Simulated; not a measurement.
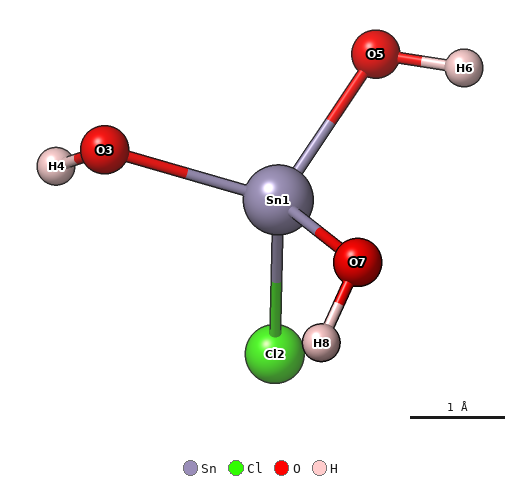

Figure 1. The starting structure (ball-and-stick view, seen at a tilt; atoms are numbered from 1 in the order of the input). Sticks mark near contacts.

Run report: SnH3ClO3, molecular dynamics (part 1 of 2)

- system: SnH3ClO3
- method: RKS LDA/def2-SVP

One setting was made poor on purpose. It belongs to a series of runs on one base structure; here: dynamics from the start. Figures and captions count atoms from 1; the log counts them from 0 in places.

## The program's output
```
Engine: dft, aarch64-unknown-linux-gnu
Functional definition: SPW92
  exchange = slater_x
  correlation = pw_c
1089 factors; their error is unknown
mean field evaluation 1: about -24427.1022 eV, gradient 9.5e1 eV
mean field evaluation 2: about -24317.4862 eV, gradient 2.4e2 eV
mean field evaluation 4: about -24442.4083 eV, gradient 2.1e1 eV
mean field evaluation 8: about -24443.4695 eV, gradient 2.4e-1 eV
mean field evaluation 16: about -24443.4423 eV, gradient 5.0e-4 eV
mean field -24443.44225708 eV, -898.2799345874 hartree, gradient 2.7e-5 eV, S^2 0.000000; 0 other end points of the search recorded, 0 dependent functions left out
the calculation of the forces begins
reference -24443.44229405 eV, -898.2799359460 hartree; 33, 33 occupied and 68, 68 virtual orbitals, 1089 factors
md step     0: t =     0.00 fs  T =  1000.0 K  F+E_penalty+E_count = -24443.44225708 eV  E_kin = 0.775560 eV  conserved = -24442.66669709 eV  (28 SCF iters)
these checks for a lower state are left out or cut short: starts, cluster_reference, orbital_swaps, neighbouring_geometries, increment
1089 factors; their error is unknown
mean field -24443.42579019 eV, -898.2793294403 hartree, gradient 7.8e-5 eV, S^2 0.000000; 0 other end points of the search recorded, 0 dependent functions left out
the calculation of the forces begins
reference -24443.42582707 eV, -898.2793307957 hartree; 33, 33 occupied and 68, 68 virtual orbitals, 1089 factors
md step     1: t =     0.50 fs  T =   979.3 K  F+E_penalty+E_count = -24443.42579019 eV  E_kin = 0.759524 eV  conserved = -24442.66637593 eV  (26 SCF iters)
[... from here on the SCF iterations and repeated set-up lines of each step are left out, up to the last step ...]
md step     2: t =     1.00 fs  T =   927.3 K  F+E_penalty+E_count = -24443.38301640 eV  E_kin = 0.719166 eV  conserved = -24442.66506597 eV  (26 SCF iters)
md step     3: t =     1.50 fs  T =   871.6 K  F+E_penalty+E_count = -24443.33435052 eV  E_kin = 0.675991 eV  conserved = -24442.66344037 eV  (28 SCF iters)
md step     4: t =     2.00 fs  T =   844.3 K  F+E_penalty+E_count = -24443.30413125 eV  E_kin = 0.654808 eV  conserved = -24442.66271546 eV  (29 SCF iters)
md step     5: t =     2.50 fs  T =   859.8 K  F+E_penalty+E_count = -24443.30314427 eV  E_kin = 0.666830 eV  conserved = -24442.66351646 eV  (29 SCF iters)
md step     6: t =     3.00 fs  T =   904.3 K  F+E_penalty+E_count = -24443.31974441 eV  E_kin = 0.701308 eV  conserved = -24442.66514914 eV  (29 SCF iters)
md step     7: t =     3.50 fs  T =   946.1 K  F+E_penalty+E_count = -24443.32910052 eV  E_kin = 0.733749 eV  conserved = -24442.66635946 eV  (29 SCF iters)
md step     8: t =     4.00 fs  T =   957.9 K  F+E_penalty+E_count = -24443.31100630 eV  E_kin = 0.742885 eV  conserved = -24442.66649476 eV  (29 SCF iters)
md step     9: t =     4.50 fs  T =   931.1 K  F+E_penalty+E_count = -24443.26044934 eV  E_kin = 0.722149 eV  conserved = -24442.66572806 eV  (29 SCF iters)
md step    10: t =     5.00 fs  T =   876.6 K  F+E_penalty+E_count = -24443.18641496 eV  E_kin = 0.679860 eV  conserved = -24442.66457930 eV  (29 SCF iters)
md step    11: t =     5.50 fs  T =   815.4 K  F+E_penalty+E_count = -24443.10472305 eV  E_kin = 0.632383 eV  conserved = -24442.66349470 eV  (27 SCF iters)
md step    12: t =     6.00 fs  T =   769.6 K  F+E_penalty+E_count = -24443.03119857 eV  E_kin = 0.596878 eV  conserved = -24442.66272891 eV  (27 SCF iters)
md step    13: t =     6.50 fs  T =   756.7 K  F+E_penalty+E_count = -24442.97750737 eV  E_kin = 0.586849 eV  conserved = -24442.66239139 eV  (27 SCF iters)
md step    14: t =     7.00 fs  T =   786.7 K  F+E_penalty+E_count = -24442.94917015 eV  E_kin = 0.610137 eV  conserved = -24442.66251835 eV  (27 SCF iters)
md step    15: t =     7.50 fs  T =   860.8 K  F+E_penalty+E_count = -24442.94456981 eV  E_kin = 0.667587 eV  conserved = -24442.66310826 eV  (27 SCF iters)
md step    16: t =     8.00 fs  T =   968.6 K  F+E_penalty+E_count = -24442.95432322 eV  E_kin = 0.751235 eV  conserved = -24442.66409738 eV  (27 SCF iters)
md step    17: t =     8.50 fs  T =  1086.7 K  F+E_penalty+E_count = -24442.96156411 eV  E_kin = 0.842794 eV  conserved = -24442.66526217 eV  (27 SCF iters)
md step    18: t =     9.00 fs  T =  1181.0 K  F+E_penalty+E_count = -24442.94517872 eV  E_kin = 0.915899 eV  conserved = -24442.66606773 eV  (27 SCF iters)
md step    19: t =     9.50 fs  T =  1220.6 K  F+E_penalty+E_count = -24442.88882461 eV  E_kin = 0.946683 eV  conserved = -24442.66565039 eV  (27 SCF iters)
md step    20: t =    10.00 fs  T =  1201.7 K  F+E_penalty+E_count = -24442.79550158 eV  E_kin = 0.932008 eV  conserved = -24442.66338759 eV  (28 SCF iters)
md step    21: t =    10.50 fs  T =  1162.5 K  F+E_penalty+E_count = -24442.69746059 eV  E_kin = 0.901556 eV  conserved = -24442.66014186 eV  (29 SCF iters)
md step    22: t =    11.00 fs  T =  1164.7 K  F+E_penalty+E_count = -24442.64274645 eV  E_kin = 0.903296 eV  conserved = -24442.65849579 eV  (28 SCF iters)
md step    23: t =    11.50 fs  T =  1242.3 K  F+E_penalty+E_count = -24442.65700249 eV  E_kin = 0.963445 eV  conserved = -24442.66013245 eV  (29 SCF iters)
md step    24: t =    12.00 fs  T =  1364.6 K  F+E_penalty+E_count = -24442.71780796 eV  E_kin = 1.058318 eV  conserved = -24442.66349184 eV  (30 SCF iters)
md step    25: t =    12.50 fs  T =  1458.5 K  F+E_penalty+E_count = -24442.77444467 eV  E_kin = 1.131169 eV  conserved = -24442.66578528 eV  (30 SCF iters)
md step    26: t =    13.00 fs  T =  1465.6 K  F+E_penalty+E_count = -24442.78911274 eV  E_kin = 1.136644 eV  conserved = -24442.66597608 eV  (30 SCF iters)
md step    27: t =    13.50 fs  T =  1378.1 K  F+E_penalty+E_count = -24442.75659165 eV  E_kin = 1.068838 eV  conserved = -24442.66476922 eV  (29 SCF iters)
md step    28: t =    14.00 fs  T =  1232.0 K  F+E_penalty+E_count = -24442.69598754 eV  E_kin = 0.955487 eV  conserved = -24442.66319149 eV  (27 SCF iters)
md step    29: t =    14.50 fs  T =  1076.7 K  F+E_penalty+E_count = -24442.63376274 eV  E_kin = 0.835027 eV  conserved = -24442.66187087 eV  (27 SCF iters)
md step    30: t =    15.00 fs  T =   951.8 K  F+E_penalty+E_count = -24442.59197215 eV  E_kin = 0.738174 eV  conserved = -24442.66105026 eV  (27 SCF iters)
md step    31: t =    15.50 fs  T =   878.5 K  F+E_penalty+E_count = -24442.58366737 eV  E_kin = 0.681345 eV  conserved = -24442.66078640 eV  (27 SCF iters)
md step    32: t =    16.00 fs  T =   860.9 K  F+E_penalty+E_count = -24442.61234681 eV  E_kin = 0.667673 eV  conserved = -24442.66108256 eV  (27 SCF iters)
md step    33: t =    16.50 fs  T =   889.4 K  F+E_penalty+E_count = -24442.67260482 eV  E_kin = 0.689811 eV  conserved = -24442.66192871 eV  (27 SCF iters)
md step    34: t =    17.00 fs  T =   943.8 K  F+E_penalty+E_count = -24442.75090989 eV  E_kin = 0.731966 eV  conserved = -24442.66326442 eV  (27 SCF iters)
md step    35: t =    17.50 fs  T =   995.5 K  F+E_penalty+E_count = -24442.82710676 eV  E_kin = 0.772054 eV  conserved = -24442.66487194 eV  (27 SCF iters)
md step    36: t =    18.00 fs  T =  1014.2 K  F+E_penalty+E_count = -24442.87842884 eV  E_kin = 0.786605 eV  conserved = -24442.66624313 eV  (27 SCF iters)
md step    37: t =    18.50 fs  T =   980.2 K  F+E_penalty+E_count = -24442.88778870 eV  E_kin = 0.760173 eV  conserved = -24442.66658675 eV  (27 SCF iters)
md step    38: t =    19.00 fs  T =   898.1 K  F+E_penalty+E_count = -24442.85518224 eV  E_kin = 0.696528 eV  conserved = -24442.66529121 eV  (27 SCF iters)
md step    39: t =    19.50 fs  T =   803.0 K  F+E_penalty+E_count = -24442.80448660 eV  E_kin = 0.622780 eV  conserved = -24442.66283289 eV  (29 SCF iters)
md step    40: t =    20.00 fs  T =   744.3 K  F+E_penalty+E_count = -24442.77392840 eV  E_kin = 0.577239 eV  conserved = -24442.66103688 eV  (28 SCF iters)
md step    41: t =    20.50 fs  T =   753.5 K  F+E_penalty+E_count = -24442.78970056 eV  E_kin = 0.584363 eV  conserved = -24442.66150223 eV  (29 SCF iters)
md step    42: t =    21.00 fs  T =   821.0 K  F+E_penalty+E_count = -24442.84478942 eV  E_kin = 0.636771 eV  conserved = -24442.66376006 eV  (29 SCF iters)
md step    43: t =    21.50 fs  T =   904.7 K  F+E_penalty+E_count = -24442.90568803 eV  E_kin = 0.701624 eV  conserved = -24442.66590363 eV  (27 SCF iters)
md step    44: t =    22.00 fs  T =   960.0 K  F+E_penalty+E_count = -24442.93880295 eV  E_kin = 0.744528 eV  conserved = -24442.66663998 eV  (27 SCF iters)
md step    45: t =    22.50 fs  T =   966.0 K  F+E_penalty+E_count = -24442.93003386 eV  E_kin = 0.749174 eV  conserved = -24442.66600205 eV  (27 SCF iters)
md step    46: t =    23.00 fs  T =   929.4 K  F+E_penalty+E_count = -24442.88618835 eV  E_kin = 0.720825 eV  conserved = -24442.66467672 eV  (27 SCF iters)
md step    47: t =    23.50 fs  T =   874.2 K  F+E_penalty+E_count = -24442.82572502 eV  E_kin = 0.678029 eV  conserved = -24442.66330565 eV  (27 SCF iters)
md step    48: t =    24.00 fs  T =   828.1 K  F+E_penalty+E_count = -24442.76894789 eV  E_kin = 0.642235 eV  conserved = -24442.66226123 eV  (28 SCF iters)
md step    49: t =    24.50 fs  T =   813.5 K  F+E_penalty+E_count = -24442.73188569 eV  E_kin = 0.630914 eV  conserved = -24442.66170204 eV  (28 SCF iters)
md step    50: t =    25.00 fs  T =   843.9 K  F+E_penalty+E_count = -24442.72349050 eV  E_kin = 0.654461 eV  conserved = -24442.66168153 eV  (27 SCF iters)
md step    51: t =    25.50 fs  T =   921.4 K  F+E_penalty+E_count = -24442.74445755 eV  E_kin = 0.714638 eV  conserved = -24442.66221456 eV  (28 SCF iters)
md step    52: t =    26.00 fs  T =  1035.1 K  F+E_penalty+E_count = -24442.78651922 eV  E_kin = 0.802804 eV  conserved = -24442.66327562 eV  (27 SCF iters)
md step    53: t =    26.50 fs  T =  1158.3 K  F+E_penalty+E_count = -24442.83237213 eV  E_kin = 0.898357 eV  conserved = -24442.66471765 eV  (27 SCF iters)
md step    54: t =    27.00 fs  T =  1251.7 K  F+E_penalty+E_count = -24442.85801661 eV  E_kin = 0.970789 eV  conserved = -24442.66611012 eV  (27 SCF iters)
md step    55: t =    27.50 fs  T =  1276.6 K  F+E_penalty+E_count = -24442.84046623 eV  E_kin = 0.990092 eV  conserved = -24442.66661654 eV  (27 SCF iters)
md step    56: t =    28.00 fs  T =  1219.2 K  F+E_penalty+E_count = -24442.77202058 eV  E_kin = 0.945570 eV  conserved = -24442.66529794 eV  (27 SCF iters)
md step    57: t =    28.50 fs  T =  1110.5 K  F+E_penalty+E_count = -24442.67428444 eV  E_kin = 0.861292 eV  conserved = -24442.66222242 eV  (27 SCF iters)
md step    58: t =    29.00 fs  T =  1016.8 K  F+E_penalty+E_count = -24442.59459209 eV  E_kin = 0.788623 eV  conserved = -24442.65944418 eV  (27 SCF iters)
md step    59: t =    29.50 fs  T =   994.1 K  F+E_penalty+E_count = -24442.57414762 eV  E_kin = 0.770962 eV  conserved = -24442.65952192 eV  (27 SCF iters)
md step    60: t =    30.00 fs  T =  1042.6 K  F+E_penalty+E_count = -24442.61187525 eV  E_kin = 0.808593 eV  conserved = -24442.66237938 eV  (27 SCF iters)
md step    61: t =    30.50 fs  T =  1108.8 K  F+E_penalty+E_count = -24442.66544294 eV  E_kin = 0.859977 eV  conserved = -24442.66537535 eV  (30 SCF iters)
md step    62: t =    31.00 fs  T =  1131.6 K  F+E_penalty+E_count = -24442.68833559 eV  E_kin = 0.877604 eV  conserved = -24442.66649266 eV  (27 SCF iters)
md step    63: t =    31.50 fs  T =  1084.2 K  F+E_penalty+E_count = -24442.66082908 eV  E_kin = 0.840901 eV  conserved = -24442.66575088 eV  (27 SCF iters)
md step    64: t =    32.00 fs  T =   981.5 K  F+E_penalty+E_count = -24442.59227756 eV  E_kin = 0.761235 eV  conserved = -24442.66415238 eV  (27 SCF iters)
md step    65: t =    32.50 fs  T =   859.6 K  F+E_penalty+E_count = -24442.50663988 eV  E_kin = 0.666635 eV  conserved = -24442.66255935 eV  (27 SCF iters)
md step    66: t =    33.00 fs  T =   754.5 K  F+E_penalty+E_count = -24442.42849641 eV  E_kin = 0.585153 eV  conserved = -24442.66140285 eV  (27 SCF iters)
md step    67: t =    33.50 fs  T =   691.7 K  F+E_penalty+E_count = -24442.37576280 eV  E_kin = 0.536466 eV  conserved = -24442.66081854 eV  (27 SCF iters)
md step    68: t =    34.00 fs  T =   684.1 K  F+E_penalty+E_count = -24442.35753054 eV  E_kin = 0.530528 eV  conserved = -24442.66082034 eV  (27 SCF iters)
md step    69: t =    34.50 fs  T =   733.1 K  F+E_penalty+E_count = -24442.37395000 eV  E_kin = 0.568554 eV  conserved = -24442.66139064 eV  (27 SCF iters)
md step    70: t =    35.00 fs  T =   829.2 K  F+E_penalty+E_count = -24442.41631060 eV  E_kin = 0.643086 eV  conserved = -24442.66248699 eV  (28 SCF iters)
md step    71: t =    35.50 fs  T =   950.0 K  F+E_penalty+E_count = -24442.46716249 eV  E_kin = 0.736748 eV  conserved = -24442.66397146 eV  (27 SCF iters)
md step    72: t =    36.00 fs  T =  1060.3 K  F+E_penalty+E_count = -24442.50200107 eV  E_kin = 0.822361 eV  conserved = -24442.66545851 eV  (28 SCF iters)
md step    73: t =    36.50 fs  T =  1121.0 K  F+E_penalty+E_count = -24442.49550027 eV  E_kin = 0.869368 eV  conserved = -24442.66615398 eV  (27 SCF iters)
md step    74: t =    37.00 fs  T =  1108.8 K  F+E_penalty+E_count = -24442.43484199 eV  E_kin = 0.859957 eV  conserved = -24442.66499677 eV  (27 SCF iters)
md step    75: t =    37.50 fs  T =  1042.6 K  F+E_penalty+E_count = -24442.33652818 eV  E_kin = 0.808564 eV  conserved = -24442.66166638 eV  (30 SCF iters)
md step    76: t =    38.00 fs  T =   986.1 K  F+E_penalty+E_count = -24442.25002635 eV  E_kin = 0.764760 eV  conserved = -24442.65809318 eV  (31 SCF iters)
md step    77: t =    38.50 fs  T =  1008.2 K  F+E_penalty+E_count = -24442.22816801 eV  E_kin = 0.781931 eV  conserved = -24442.65766655 eV  (29 SCF iters)
md step    78: t =    39.00 fs  T =  1120.8 K  F+E_penalty+E_count = -24442.27862544 eV  E_kin = 0.869259 eV  conserved = -24442.66107431 eV  (30 SCF iters)
md step    79: t =    39.50 fs  T =  1260.4 K  F+E_penalty+E_count = -24442.35222738 eV  E_kin = 0.977536 eV  conserved = -24442.66501417 eV  (29 SCF iters)
md step    80: t =    40.00 fs  T =  1339.5 K  F+E_penalty+E_count = -24442.38697673 eV  E_kin = 1.038851 eV  conserved = -24442.66647075 eV  (27 SCF iters)
md step    81: t =    40.50 fs  T =  1311.9 K  F+E_penalty+E_count = -24442.35445927 eV  E_kin = 1.017449 eV  conserved = -24442.66539998 eV  (27 SCF iters)
md step    82: t =    41.00 fs  T =  1192.5 K  F+E_penalty+E_count = -24442.26640686 eV  E_kin = 0.924849 eV  conserved = -24442.66326733 eV  (28 SCF iters)
md step    83: t =    41.50 fs  T =  1031.5 K  F+E_penalty+E_count = -24442.15450283 eV  E_kin = 0.799996 eV  conserved = -24442.66124699 eV  (29 SCF iters)
md step    84: t =    42.00 fs  T =   880.9 K  F+E_penalty+E_count = -24442.05056053 eV  E_kin = 0.683155 eV  conserved = -24442.65982452 eV  (28 SCF iters)
md step    85: t =    42.50 fs  T =   776.3 K  F+E_penalty+E_count = -24441.97717239 eV  E_kin = 0.602104 eV  conserved = -24442.65907458 eV  (27 SCF iters)
md step    86: t =    43.00 fs  T =   735.6 K  F+E_penalty+E_count = -24441.94607142 eV  E_kin = 0.570525 eV  conserved = -24442.65894209 eV  (28 SCF iters)
md step    87: t =    43.50 fs  T =   762.0 K  F+E_penalty+E_count = -24441.95923556 eV  E_kin = 0.590996 eV  conserved = -24442.65937858 eV  (27 SCF iters)
md step    88: t =    44.00 fs  T =   847.0 K  F+E_penalty+E_count = -24442.00979739 eV  E_kin = 0.656934 eV  conserved = -24442.66037222 eV  (27 SCF iters)
md step    89: t =    44.50 fs  T =   969.5 K  F+E_penalty+E_count = -24442.08201498 eV  E_kin = 0.751886 eV  conserved = -24442.66190345 eV  (27 SCF iters)
md step    90: t =    45.00 fs  T =  1093.6 K  F+E_penalty+E_count = -24442.15131182 eV  E_kin = 0.848132 eV  conserved = -24442.66381027 eV  (27 SCF iters)
md step    91: t =    45.50 fs  T =  1172.9 K  F+E_penalty+E_count = -24442.18718273 eV  E_kin = 0.909671 eV  conserved = -24442.66554327 eV  (30 SCF iters)
md step    92: t =    46.00 fs  T =  1167.4 K  F+E_penalty+E_count = -24442.16313277 eV  E_kin = 0.905375 eV  conserved = -24442.66595242 eV  (29 SCF iters)
md step    93: t =    46.50 fs  T =  1072.6 K  F+E_penalty+E_count = -24442.07556949 eV  E_kin = 0.831838 eV  conserved = -24442.66370793 eV  (29 SCF iters)
md step    94: t =    47.00 fs  T =   942.1 K  F+E_penalty+E_count = -24441.96218077 eV  E_kin = 0.730657 eV  conserved = -24442.65907051 eV  (29 SCF iters)
md step    95: t =    47.50 fs  T =   869.7 K  F+E_penalty+E_count = -24441.89368334 eV  E_kin = 0.674515 eV  conserved = -24442.65545224 eV  (29 SCF iters)
md step    96: t =    48.00 fs  T =   923.3 K  F+E_penalty+E_count = -24441.92321008 eV  E_kin = 0.716086 eV  conserved = -24442.65654500 eV  (29 SCF iters)
md step    97: t =    48.50 fs  T =  1084.9 K  F+E_penalty+E_count = -24442.03576134 eV  E_kin = 0.841402 eV  conserved = -24442.66120809 eV  (28 SCF iters)
```

Timing: the LDA/def2-SVP dynamics run behind this (8 atoms in its input) took 1.8 min (wall time) on 2 threads of Arm Neoverse V1, with a peak memory of 0.13 GiB. Command: `dft run input.yaml --threads 2 --pin off --max-ram 3072MiB --backend cpu --events-out ev --progress --plain --runs-dir out`. The host was shared with other jobs. The program was a development build.
